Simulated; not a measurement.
# Atoms in SnO

SnO, orthorhombic, space group Pmma (No. 51); a = 4.500 Å, b = 2.922 Å and c = 5.106 Å. The picture shows the structure after relaxing cell and atoms with PBEsol.

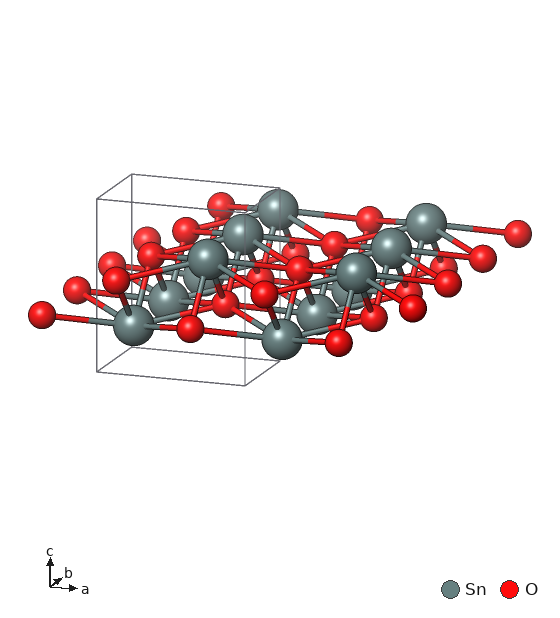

The frame is the conventional cell. Atoms beyond the cell are drawn where they complete the neighbours of those inside.

**How many O atoms surround each Sn, and how far away?** Six O, two at 2.23 Å and four at 2.72 Å.

**And seen from O: to which atoms is it bound?** To six Sn.

**Which formula do these two numbers give?** Each Sn has 6 bonds to O and each O has 6 to Sn, so there is 6/6 = 1 O for each Sn: SnO.

This arrangement was built for the calculation; it isn't taken from a measured crystal.

Cost of the run (cell relaxation, PBEsol, SnO, 4 atoms, k-mesh 8×12×8, cutoff 420 eV): 19 s of wall time on 4 threads of Arm Neoverse V2, shared host.
